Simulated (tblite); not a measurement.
**Geometry relaxation of CH₃F₂Si**

System: CH₃F₂Si, multiplicity 2.
Method: GFN2-xTB geometry optimisation, gas phase (tblite 0.8.0).

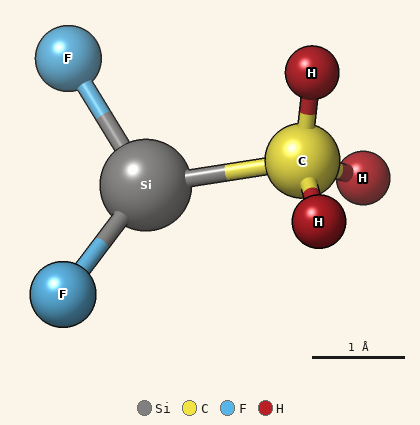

**Figure 1.** The starting structure (ball-and-stick view, seen at a tilt). Bond lengths as drawn: C–H 1.03 to 1.05 Å, C–Si 1.84 Å and F–Si 1.68 to 1.69 Å.

Results in brief

| quantity | value |
| --- | --- |
| outcome | converged |
| total energy | −405.8181 eV |
| hardware | 1 CPU thread, shared host |
| wall time | 0.62 s |
| peak memory | 0.18 GiB |

Input
```
{"job": {"kind": "relax", "xc": "GFN2-xTB", "basis": "xTB"}, "charge": 0, "multiplicity": 2}
Si    -0.983411     0.352435    -0.643903
C     -1.052420     1.889312    -1.652603
F     -0.645319     0.563405     0.987581
F     -0.263766    -0.995733    -1.368356
H     -2.045162     2.156210    -1.784864
H     -0.614790     1.698574    -2.584772
H     -0.531089     2.643435    -1.185934
```

The first line tells a small driver script what to run in tblite; the rest is the geometry in Å.

Run as:
```bash
OMP_NUM_THREADS=1 python <driver script> task.json out
```

Output
```
step      E/eV     max force
  0    -405.15209    2.746
  1    -405.40984    1.724
  2    -405.53450    1.257
  3    -405.58985    1.128
  4    -405.67294    0.803
  5    -405.70731    0.658
  6    -405.74273    0.589
  7    -405.76247    0.576
  8    -405.77584    0.445
  9    -405.78539    0.251
 10    -405.79258    0.214
 11    -405.79538    0.162
 12    -405.79669    0.134
 13    -405.79762    0.121
 14    -405.79838    0.102
 15    -405.79872    0.044
 16    -405.79882    0.029
 17    -405.79889    0.028
 18    -405.79903    0.044
 19    -405.79921    0.054
 20    -405.79937    0.037
 21    -405.79944    0.019
 22    -405.79945    0.014
 23    -405.79946    0.012
 24    -405.79948    0.012
 25    -405.79949    0.015
 26    -405.79951    0.019
 27    -405.79953    0.021
 28    -405.79958    0.027
 29    -405.79969    0.047
 30    -405.79995    0.083
 31    -405.80047    0.146
 32    -405.80120    0.174
 33    -405.80305    0.203
 34    -405.80436    0.099
 35    -405.80562    0.108
 36    -405.80646    0.191
 37    -405.80787    0.154
 38    -405.81069    0.092
 39    -405.81267    0.171
 40    -405.81245    0.193
 41    -405.81432    0.064
 42    -405.81452    0.066
 43    -405.81496    0.097
 44    -405.81542    0.117
 45    -405.81635    0.108
 46    -405.81714    0.112
 47    -405.81696    0.131
 48    -405.81775    0.037
 49    -405.81786    0.040
 50    -405.81794    0.018
 51    -405.81797    0.016
 52    -405.81800    0.016
 53    -405.81802    0.013
 54    -405.81803    0.015
 55    -405.81804    0.013
 56    -405.81806    0.017
 57    -405.81808    0.015
 58    -405.81810    0.015
 59    -405.81812    0.009
 60    -405.81812    0.002
```

Trajectory as extended XYZ (Å, eV, eV/Å), 31 frames, from step=0 to step=60
```
7
Properties=species:S:1:pos:R:3:forces:R:3 step=0 energy=-405.15209
Si   -0.9834    0.3524   -0.6439   -0.8070  -2.3120   1.2430
C    -1.0524    1.8893   -1.6526    0.4920  -1.2340   0.0900
F    -0.6453    0.5634    0.9876    0.3680  -0.1850  -1.4010
F    -0.2638   -0.9957   -1.3684   -0.0220   1.3720   0.8270
H    -2.0452    2.1562   -1.7849   -1.6840   0.6720  -0.3030
H    -0.6148    1.6986   -2.5848    0.5690  -0.1550  -1.4280
H    -0.5311    2.6434   -1.1859    1.0830   1.8410   0.9720
7
Properties=species:S:1:pos:R:3:forces:R:3 step=2 energy=-405.53450
Si   -1.0239    0.2806   -0.6085   -1.2480   0.0080  -0.1570
C    -1.0408    1.8656   -1.6433    0.0070  -0.0200  -0.0780
F    -0.6272    0.5554    0.9404    0.5440  -0.1760  -0.3000
F    -0.2591   -0.9494   -1.3375    0.4730   0.2630   0.3720
H    -2.0812    2.1740   -1.7929    0.3760   0.0520  -0.0130
H    -0.5978    1.6940   -2.6278   -0.0840   0.0250   0.2100
H    -0.5059    2.6875   -1.1634   -0.0680  -0.1520  -0.0330
7
Properties=species:S:1:pos:R:3:forces:R:3 step=4 energy=-405.67294
Si   -1.1398    0.2426   -0.6017   -0.0960   0.5560  -0.3720
C    -1.0367    1.8545   -1.6407   -0.2740   0.2180  -0.0220
F    -0.5748    0.5359    0.8885    0.2110  -0.2240  -0.2510
F    -0.2204   -0.9012   -1.2891    0.1360   0.1680   0.3390
H    -2.0718    2.1892   -1.7995    0.4230   0.0930  -0.0740
H    -0.5938    1.6919   -2.6360   -0.1420  -0.0660   0.5300
H    -0.4986    2.6948   -1.1542   -0.2580  -0.7460  -0.1510
7
Properties=species:S:1:pos:R:3:forces:R:3 step=6 energy=-405.74273
Si   -1.2019    0.2500   -0.6162    0.5290   0.2410  -0.0950
C    -1.0489    1.8539   -1.6405   -0.1980  -0.1370   0.0530
F    -0.5358    0.5115    0.8415   -0.0370  -0.1600  -0.2390
F    -0.1945   -0.8617   -1.2411   -0.1150   0.1720   0.2350
H    -2.0517    2.2073   -1.8097   -0.2830   0.3440  -0.2070
H    -0.5980    1.6855   -2.6137    0.0490  -0.1790   0.0680
H    -0.5052    2.6612   -1.1532    0.0560  -0.2810   0.1840
7
Properties=species:S:1:pos:R:3:forces:R:3 step=8 energy=-405.77584
Si   -1.2000    0.2707   -0.6299    0.0510  -0.1390   0.1020
C    -1.0676    1.8505   -1.6405   -0.1330   0.0840  -0.1370
F    -0.5208    0.4930    0.8139    0.0550  -0.0090   0.1160
F    -0.1877   -0.8404   -1.2105    0.0910  -0.0870  -0.0220
H    -2.0555    2.2336   -1.8254   -0.2910   0.2870  -0.1750
H    -0.5982    1.6724   -2.5975    0.0760  -0.1590  -0.1550
H    -0.5062    2.6279   -1.1428    0.1510   0.0230   0.2700
7
Properties=species:S:1:pos:R:3:forces:R:3 step=10 energy=-405.79258
Si   -1.1975    0.2738   -0.6317   -0.1500  -0.0990   0.0530
C    -1.0860    1.8564   -1.6484   -0.0120   0.1460  -0.0710
F    -0.5085    0.4826    0.8069    0.0670   0.0590   0.1850
F    -0.1773   -0.8347   -1.1955    0.1330  -0.1280  -0.1090
H    -2.0722    2.2653   -1.8449    0.0870   0.0960  -0.0760
H    -0.5948    1.6559   -2.5970   -0.0670  -0.0130  -0.0070
H    -0.4996    2.6083   -1.1222   -0.0580  -0.0600   0.0260
7
Properties=species:S:1:pos:R:3:forces:R:3 step=12 energy=-405.79669
Si   -1.1995    0.2695   -0.6289    0.0170  -0.0280   0.0220
C    -1.0907    1.8616   -1.6523   -0.0030  -0.0630   0.0450
F    -0.5043    0.4832    0.8131   -0.0070   0.0330   0.0100
F    -0.1707   -0.8385   -1.1974    0.0090   0.0170  -0.0330
H    -2.0736    2.2778   -1.8533    0.1140   0.0550  -0.0430
H    -0.5970    1.6515   -2.5983   -0.0690   0.0250   0.0200
H    -0.5001    2.6025   -1.1156   -0.0610  -0.0370  -0.0200
7
Properties=species:S:1:pos:R:3:forces:R:3 step=14 energy=-405.79838
Si   -1.2002    0.2655   -0.6262    0.0550  -0.0070   0.0110
C    -1.0932    1.8592   -1.6512   -0.0030  -0.0930   0.0420
F    -0.5025    0.4855    0.8159   -0.0290   0.0180  -0.0490
F    -0.1667   -0.8384   -1.2000   -0.0300   0.0600  -0.0020
H    -2.0668    2.2876   -1.8603    0.0070   0.0240  -0.0090
H    -0.6026    1.6510   -2.5975   -0.0080  -0.0050  -0.0090
H    -0.5041    2.5972   -1.1135    0.0070   0.0030   0.0150
7
Properties=species:S:1:pos:R:3:forces:R:3 step=16 energy=-405.79882
Si   -1.1999    0.2642   -0.6252   -0.0060  -0.0010  -0.0010
C    -1.0943    1.8556   -1.6496    0.0030  -0.0020  -0.0020
F    -0.5022    0.4868    0.8145   -0.0100   0.0220  -0.0060
F    -0.1658   -0.8356   -1.2005    0.0030   0.0220  -0.0180
H    -2.0639    2.2918   -1.8628   -0.0090  -0.0070   0.0140
H    -0.6046    1.6502   -2.5971    0.0060  -0.0200  -0.0010
H    -0.5052    2.5946   -1.1122    0.0150  -0.0130   0.0140
7
Properties=species:S:1:pos:R:3:forces:R:3 step=18 energy=-405.79903
Si   -1.2007    0.2637   -0.6251   -0.0360   0.0040  -0.0090
C    -1.0943    1.8539   -1.6489    0.0010   0.0400  -0.0170
F    -0.5032    0.4894    0.8129    0.0030   0.0210   0.0250
F    -0.1653   -0.8321   -1.2023    0.0240  -0.0070  -0.0270
H    -2.0637    2.2920   -1.8619    0.0080  -0.0150   0.0150
H    -0.6046    1.6482   -2.5970   -0.0020  -0.0140   0.0140
H    -0.5041    2.5926   -1.1106    0.0020  -0.0300  -0.0020
7
Properties=species:S:1:pos:R:3:forces:R:3 step=20 energy=-405.79937
Si   -1.2038    0.2625   -0.6250   -0.0260   0.0020  -0.0080
C    -1.0945    1.8518   -1.6484   -0.0050   0.0360  -0.0100
F    -0.5055    0.4968    0.8114    0.0030   0.0050   0.0260
F    -0.1629   -0.8247   -1.2084    0.0240  -0.0180  -0.0120
H    -2.0627    2.2927   -1.8596    0.0120  -0.0060   0.0060
H    -0.6052    1.6425   -2.5960   -0.0080   0.0030   0.0180
H    -0.5014    2.5859   -1.1068   -0.0010  -0.0220  -0.0200
7
Properties=species:S:1:pos:R:3:forces:R:3 step=22 energy=-405.79945
Si   -1.2046    0.2622   -0.6251    0.0020  -0.0040  -0.0010
C    -1.0948    1.8521   -1.6485   -0.0040  -0.0030   0.0030
F    -0.5061    0.4985    0.8120   -0.0070  -0.0030   0.0010
F    -0.1616   -0.8237   -1.2102    0.0060   0.0010   0.0030
H    -2.0624    2.2933   -1.8593   -0.0030   0.0050   0.0020
H    -0.6056    1.6414   -2.5953   -0.0030   0.0040   0.0020
H    -0.5007    2.5838   -1.1065    0.0100   0.0000  -0.0110
7
Properties=species:S:1:pos:R:3:forces:R:3 step=24 energy=-405.79948
Si   -1.2045    0.2619   -0.6253    0.0090  -0.0040   0.0010
C    -1.0953    1.8523   -1.6484    0.0010  -0.0110   0.0030
F    -0.5068    0.4983    0.8125   -0.0100  -0.0040  -0.0060
F    -0.1609   -0.8240   -1.2100    0.0000   0.0080   0.0060
H    -2.0626    2.2937   -1.8591   -0.0050   0.0060   0.0040
H    -0.6060    1.6418   -2.5949   -0.0030  -0.0010  -0.0080
H    -0.4999    2.5836   -1.1077    0.0090   0.0060   0.0000
7
Properties=species:S:1:pos:R:3:forces:R:3 step=26 energy=-405.79951
Si   -1.2046    0.2611   -0.6256    0.0040   0.0020  -0.0020
C    -1.0959    1.8519   -1.6479    0.0070  -0.0010  -0.0040
F    -0.5088    0.4986    0.8126   -0.0070  -0.0050  -0.0010
F    -0.1590   -0.8229   -1.2101    0.0030   0.0050   0.0060
H    -2.0630    2.2946   -1.8579    0.0040   0.0020   0.0080
H    -0.6070    1.6417   -2.5946   -0.0090  -0.0070  -0.0150
H    -0.4976    2.5826   -1.1093   -0.0020   0.0040   0.0080
7
Properties=species:S:1:pos:R:3:forces:R:3 step=28 energy=-405.79958
Si   -1.2049    0.2598   -0.6265   -0.0100   0.0120  -0.0090
C    -1.0961    1.8511   -1.6475    0.0100   0.0200  -0.0140
F    -0.5132    0.4993    0.8127    0.0000  -0.0060   0.0150
F    -0.1553   -0.8200   -1.2101    0.0130  -0.0080   0.0030
H    -2.0631    2.2965   -1.8547    0.0180  -0.0030   0.0110
H    -0.6099    1.6403   -2.5956   -0.0170  -0.0070  -0.0120
H    -0.4935    2.5807   -1.1112   -0.0150  -0.0080   0.0060
7
Properties=species:S:1:pos:R:3:forces:R:3 step=30 energy=-405.79995
Si   -1.2047    0.2544   -0.6326   -0.0380   0.0320  -0.0210
C    -1.0961    1.8487   -1.6470    0.0140   0.0710  -0.0400
F    -0.5378    0.4994    0.8158    0.0140  -0.0080   0.0530
F    -0.1333   -0.8070   -1.2072    0.0330  -0.0350  -0.0020
H    -2.0620    2.3072   -1.8363    0.0550  -0.0210   0.0170
H    -0.6285    1.6332   -2.6042   -0.0340   0.0080   0.0000
H    -0.4735    2.5717   -1.1214   -0.0440  -0.0480  -0.0060
7
Properties=species:S:1:pos:R:3:forces:R:3 step=32 energy=-405.80120
Si   -1.2003    0.2413   -0.6521   -0.0260   0.0430  -0.0050
C    -1.0941    1.8454   -1.6487    0.0130   0.1380  -0.0910
F    -0.6120    0.4924    0.8287    0.0140  -0.0160   0.0550
F    -0.0681   -0.7745   -1.1922    0.0280  -0.0310   0.0150
H    -2.0554    2.3384   -1.7809    0.1300  -0.0680   0.0190
H    -0.6880    1.6167   -2.6328   -0.0610   0.0700   0.0520
H    -0.4181    2.5479   -1.1548   -0.0990  -0.1360  -0.0440
7
Properties=species:S:1:pos:R:3:forces:R:3 step=34 energy=-405.80436
Si   -1.1859    0.2371   -0.6725   -0.0300   0.0140   0.0370
C    -1.0869    1.8502   -1.6582   -0.0460  -0.0830  -0.0120
F    -0.6817    0.4659    0.8440    0.0010   0.0170   0.0030
F    -0.0104   -0.7566   -1.1595    0.0240   0.0010  -0.0020
H    -2.0385    2.3625   -1.7273   -0.0620   0.0030  -0.0080
H    -0.7533    1.6159   -2.6643    0.0290   0.0920  -0.0210
H    -0.3793    2.5325   -1.1950    0.0840  -0.0440   0.0030
7
Properties=species:S:1:pos:R:3:forces:R:3 step=36 energy=-405.80646
Si   -1.1810    0.2246   -0.6915    0.1520  -0.0590   0.0910
C    -1.0884    1.8465   -1.6622    0.0160   0.0050  -0.0160
F    -0.7600    0.4548    0.8543   -0.0250  -0.0060  -0.1180
F     0.0601   -0.7198   -1.1372   -0.1350   0.1160   0.0690
H    -2.0263    2.3947   -1.6695    0.0560  -0.0580   0.0040
H    -0.8193    1.6095   -2.6885   -0.0090   0.1210   0.0110
H    -0.3210    2.4972   -1.2382   -0.0550  -0.1210  -0.0400
7
Properties=species:S:1:pos:R:3:forces:R:3 step=38 energy=-405.81069
Si   -1.1755    0.2168   -0.6992    0.0520  -0.0400  -0.0120
C    -1.0884    1.8399   -1.6646    0.0160   0.0230  -0.0540
F    -0.8082    0.4494    0.8556    0.0110   0.0090  -0.0180
F     0.0970   -0.6902   -1.1197   -0.0600   0.0430   0.0550
H    -2.0137    2.4067   -1.6315    0.0490  -0.0310   0.0270
H    -0.8603    1.6208   -2.7033   -0.0260   0.0400  -0.0320
H    -0.2868    2.4642   -1.2702   -0.0420  -0.0440   0.0330
7
Properties=species:S:1:pos:R:3:forces:R:3 step=40 energy=-405.81245
Si   -1.1642    0.2098   -0.7149   -0.1490  -0.0060  -0.1010
C    -1.0822    1.8335   -1.6788   -0.1150  -0.0800  -0.0630
F    -0.8765    0.4272    0.8551    0.0130   0.0660   0.0780
F     0.1494   -0.6471   -1.0735    0.1440  -0.1110  -0.0250
H    -1.9847    2.4218   -1.5704   -0.0490   0.0450   0.0280
H    -0.9307    1.6448   -2.7374    0.0060  -0.0220   0.0250
H    -0.2470    2.4176   -1.3131    0.1490   0.1080   0.0580
7
Properties=species:S:1:pos:R:3:forces:R:3 step=42 energy=-405.81452
Si   -1.1645    0.2033   -0.7219    0.0250  -0.0340  -0.0200
C    -1.0843    1.8314   -1.6803   -0.0020   0.0170  -0.0040
F    -0.9023    0.4265    0.8567   -0.0050   0.0350  -0.0550
F     0.1736   -0.6332   -1.0666   -0.0080  -0.0200   0.0260
H    -1.9783    2.4324   -1.5508    0.0280  -0.0010   0.0160
H    -0.9530    1.6429   -2.7422   -0.0100   0.0000   0.0420
H    -0.2272    2.4043   -1.3277   -0.0270   0.0040  -0.0050
7
Properties=species:S:1:pos:R:3:forces:R:3 step=44 energy=-405.81542
Si   -1.1620    0.1932   -0.7338    0.0560   0.0240   0.0430
C    -1.0829    1.8278   -1.6835    0.0140   0.0060   0.0290
F    -0.9339    0.4266    0.8512   -0.0210   0.0160  -0.1140
F     0.1993   -0.6165   -1.0481   -0.0050  -0.0360   0.0200
H    -1.9625    2.4397   -1.5206   -0.0160   0.0120   0.0120
H    -0.9847    1.6501   -2.7499   -0.0030  -0.0040   0.0190
H    -0.2093    2.3867   -1.3481   -0.0250  -0.0170  -0.0090
7
Properties=species:S:1:pos:R:3:forces:R:3 step=46 energy=-405.81714
Si   -1.1483    0.1780   -0.7586   -0.0220   0.0860   0.0680
C    -1.0806    1.8253   -1.6866    0.0240  -0.0260   0.0350
F    -0.9859    0.4295    0.8305   -0.0210   0.0020  -0.0640
F     0.2375   -0.6053   -1.0091    0.0670  -0.0670  -0.0150
H    -1.9387    2.4484   -1.4668   -0.0560   0.0120   0.0000
H    -1.0350    1.6663   -2.7575   -0.0150   0.0080  -0.0410
H    -0.1849    2.3654   -1.3848    0.0220  -0.0150   0.0170
7
Properties=species:S:1:pos:R:3:forces:R:3 step=48 energy=-405.81775
Si   -1.1420    0.1763   -0.7652    0.0000   0.0140  -0.0060
C    -1.0795    1.8254   -1.6877   -0.0050  -0.0090  -0.0060
F    -1.0045    0.4278    0.8230   -0.0100   0.0150   0.0190
F     0.2514   -0.6044   -0.9947    0.0210  -0.0290  -0.0120
H    -1.9325    2.4511   -1.4491   -0.0180  -0.0080  -0.0110
H    -1.0527    1.6733   -2.7614   -0.0180   0.0140  -0.0030
H    -0.1762    2.3582   -1.3978    0.0300   0.0030   0.0190
7
Properties=species:S:1:pos:R:3:forces:R:3 step=50 energy=-405.81794
Si   -1.1364    0.1750   -0.7685   -0.0090  -0.0010  -0.0030
C    -1.0785    1.8255   -1.6883    0.0090  -0.0030  -0.0040
F    -1.0169    0.4292    0.8213    0.0050   0.0070   0.0000
F     0.2587   -0.6064   -0.9899    0.0050  -0.0060   0.0030
H    -1.9292    2.4508   -1.4391   -0.0030  -0.0090  -0.0090
H    -1.0630    1.6781   -2.7629   -0.0150   0.0100  -0.0010
H    -0.1705    2.3555   -1.4056    0.0090   0.0020   0.0140
7
Properties=species:S:1:pos:R:3:forces:R:3 step=52 energy=-405.81800
Si   -1.1359    0.1745   -0.7690    0.0010  -0.0060  -0.0150
C    -1.0775    1.8252   -1.6885   -0.0010  -0.0010   0.0050
F    -1.0181    0.4308    0.8202    0.0060   0.0060   0.0070
F     0.2593   -0.6080   -0.9890   -0.0050   0.0000   0.0060
H    -1.9286    2.4491   -1.4382   -0.0080   0.0010   0.0010
H    -1.0653    1.6802   -2.7631   -0.0010   0.0020  -0.0110
H    -0.1698    2.3557   -1.4053    0.0070  -0.0020   0.0070
7
Properties=species:S:1:pos:R:3:forces:R:3 step=54 energy=-405.81803
Si   -1.1365    0.1744   -0.7694   -0.0030   0.0000  -0.0060
C    -1.0772    1.8253   -1.6884   -0.0040  -0.0020   0.0050
F    -1.0154    0.4322    0.8196    0.0020   0.0050   0.0050
F     0.2576   -0.6092   -0.9889    0.0050  -0.0060   0.0010
H    -1.9298    2.4478   -1.4400   -0.0070   0.0060   0.0070
H    -1.0643    1.6809   -2.7631    0.0080   0.0000  -0.0120
H    -0.1703    2.3562   -1.4027   -0.0020  -0.0040   0.0000
7
Properties=species:S:1:pos:R:3:forces:R:3 step=56 energy=-405.81806
Si   -1.1376    0.1749   -0.7688   -0.0090   0.0050   0.0070
C    -1.0778    1.8257   -1.6878   -0.0040  -0.0060  -0.0060
F    -1.0093    0.4344    0.8196   -0.0010   0.0030   0.0000
F     0.2538   -0.6121   -0.9912    0.0120  -0.0110  -0.0040
H    -1.9331    2.4467   -1.4446    0.0000   0.0050   0.0090
H    -1.0591    1.6802   -2.7625    0.0080   0.0030  -0.0060
H    -0.1729    2.3577   -1.3977   -0.0070  -0.0010  -0.0010
7
Properties=species:S:1:pos:R:3:forces:R:3 step=58 energy=-405.81810
Si   -1.1393    0.1762   -0.7663   -0.0050   0.0030   0.0090
C    -1.0789    1.8262   -1.6868   -0.0040  -0.0060  -0.0130
F    -0.9983    0.4389    0.8206   -0.0010   0.0000  -0.0020
F     0.2464   -0.6190   -0.9973    0.0050  -0.0040  -0.0030
H    -1.9391    2.4445   -1.4530    0.0070  -0.0010   0.0050
H    -1.0481    1.6789   -2.7612    0.0030   0.0040   0.0030
H    -0.1788    2.3619   -1.3888   -0.0050   0.0040   0.0010
7
Properties=species:S:1:pos:R:3:forces:R:3 step=60 energy=-405.81812
Si   -1.1395    0.1764   -0.7655    0.0000  -0.0010  -0.0010
C    -1.0789    1.8259   -1.6870   -0.0010  -0.0010  -0.0020
F    -0.9959    0.4406    0.8207    0.0010   0.0000   0.0010
F     0.2446   -0.6214   -0.9989   -0.0010   0.0010   0.0010
H    -1.9399    2.4433   -1.4541    0.0010  -0.0010   0.0010
H    -1.0454    1.6793   -2.7613    0.0000   0.0010   0.0000
H    -0.1808    2.3635   -1.3868    0.0000   0.0000   0.0010
```

Hardware: one thread of Arm Neoverse N1. The machine was shared with other jobs.
